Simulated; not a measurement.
# Single-point calculation, with input and output: CH3ClSi

CH3ClSi, computed with B3LYP/def2-SVP, RKS.

The geometry was optimised with B3LYP/def2-SVP.

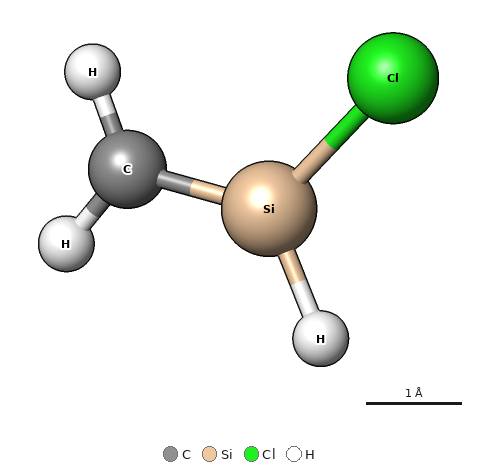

Fig. 1: The input geometry (ball-and-stick view, seen at a tilt). Bond lengths as drawn: Cl–Si 2.06 Å, C–H 1.09 Å, C–Si 1.70 Å and H–Si 1.48 Å.

### Key numbers

```json
{"quantity": "outcome", "value": "converged"}
{"quantity": "total energy", "value": "−789.358889 hartree"}
{"quantity": "basis functions", "value": "65"}
{"quantity": "SCF solution under orbital rotations", "value": "stable"}
{"quantity": "hardware", "value": "1 thread of Intel Xeon @ 2.90GHz (Ice Lake), 32 GiB of memory available, shared host"}
{"quantity": "wall time", "value": "1.2 s"}
{"quantity": "peak memory", "value": "0.12 GiB"}
```

### The input
```yaml
basis:
  gaussian: {orbitals: def2-SVP}
crystal:
  periodic: [false, false, false]
  atoms:
    - {symbol: C, position_ang: [-0.718517, 0.909494, 0.234887]}
    - {symbol: Si, position_ang: [0.163150, -0.536401, 0.384455]}
    - {symbol: Cl, position_ang: [-0.367035, -2.300431, -0.540031]}
    - {symbol: H, position_ang: [-1.628032, 1.000105, -0.363259]}
    - {symbol: H, position_ang: [-0.377412, 1.809607, 0.755231]}
    - {symbol: H, position_ang: [1.395445, -0.714974, 1.177116]}
hamiltonian: {xc: {name: B3LYP}}
```

Launch command:
```bash
dft run run.yaml --threads 1 --pin off --max-ram 3480MiB --events-out events.jsonl --progress --plain --runs-dir runs
```

### What the program printed
```
Functional definition: B3LYP
  name "B3LYP"
  parameter a0 = 0.2
  parameter ax = 0.72
  parameter ac = 0.81
  exchange = (1 - a0 - ax)*slater_x + ax*b88_x + a0*exact_x
  correlation = (1 - ac)*vwn_rpa_c + ac*lyp_c
628 factors; integrals over basis functions are off by at most 9.8e-4 eV
mean field evaluation 1: about -21470.9157 eV, gradient 5.6e1 eV
mean field evaluation 2: about -21448.8845 eV, gradient 8.8e1 eV
mean field evaluation 4: about -21479.4609 eV, gradient 4.0e0 eV
mean field evaluation 8: about -21479.5491 eV, gradient 3.2e-1 eV
mean field evaluation 16: about -21479.5494 eV, gradient 5.0e-5 eV
mean field -21479.54941274 eV, -789.3588815568 hartree, gradient 4.9e-5 eV, S^2 0.000000; 0 other end points of the search recorded, 0 dependent functions left out
reference -21479.54961712 eV, -789.3588890675 hartree; 20, 20 occupied and 45, 45 virtual orbitals, 628 factors
Total energy: -21479.54961712 eV, -789.3588890675 hartree
```
